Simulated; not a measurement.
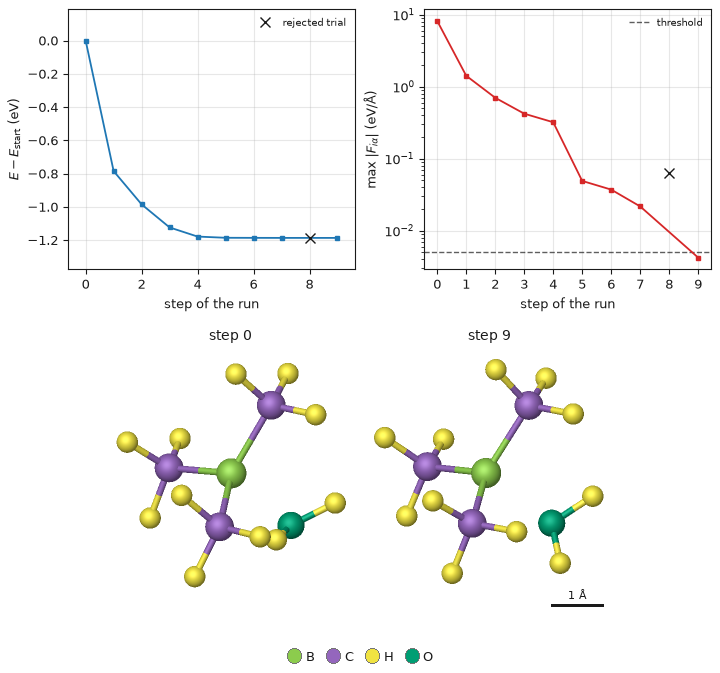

First and last geometry of a relaxation of C$_{3}$H$_{11}$BO (started from a transition state, displaced along its imaginary mode), with the history of the run. Style: ball-and-stick. Shown at a tilt.

The calculation used an electronic-structure code, RKS PBE0-D4/def2-TZVP. Set-up: force threshold 0.005 eV/Å; at most 200 steps.

Question: Read the history and describe the run.

Answer: It converged. Over 8 accepted moves (9 points after the start) the energy falls by 1.186 eV. The largest force component goes from 8.2 to 0.0042 eV/Å. The line search rejected the trial step at point 8 of the run, counted from 0. An H atom moves most after the best rigid fit: 0.72 Å. By element the largest moves are H 0.72 Å, C 0.18 Å, B 0.13 Å, O 0.07 Å. Near-neighbour distances that change, for instance: B–H 1.573 → 2.324 Å, B–O 1.742 → 1.871 Å, H–O 0.856 → 0.964 Å, B–C 1.633 → 1.599 Å. Bond angles that change, for instance: B–C–H 94.8° → 108.7°, B–C–H 121.4° → 114.1°, B–C–H 119.9° → 113.5°. Cost: 24 s on 8 threads of Arm Neoverse V1, on a shared host.

| step | E − E(0), eV | largest force component, eV/Å | note |
| --- | --- | --- | --- |
| 0 | 0.0000 | 8.1963 |  |
| 1 | -0.7845 | 1.4178 |  |
| 2 | -0.9845 | 0.7010 |  |
| 3 | -1.1231 | 0.4213 |  |
| 4 | -1.1781 | 0.3202 |  |
| 5 | -1.1853 | 0.0489 |  |
| 6 | -1.1858 | 0.0371 |  |
| 7 | -1.1860 | 0.0216 |  |
| 8 | -1.1857 | 0.0637 | rejected |
| 9 | -1.1861 | 0.0042 |  |
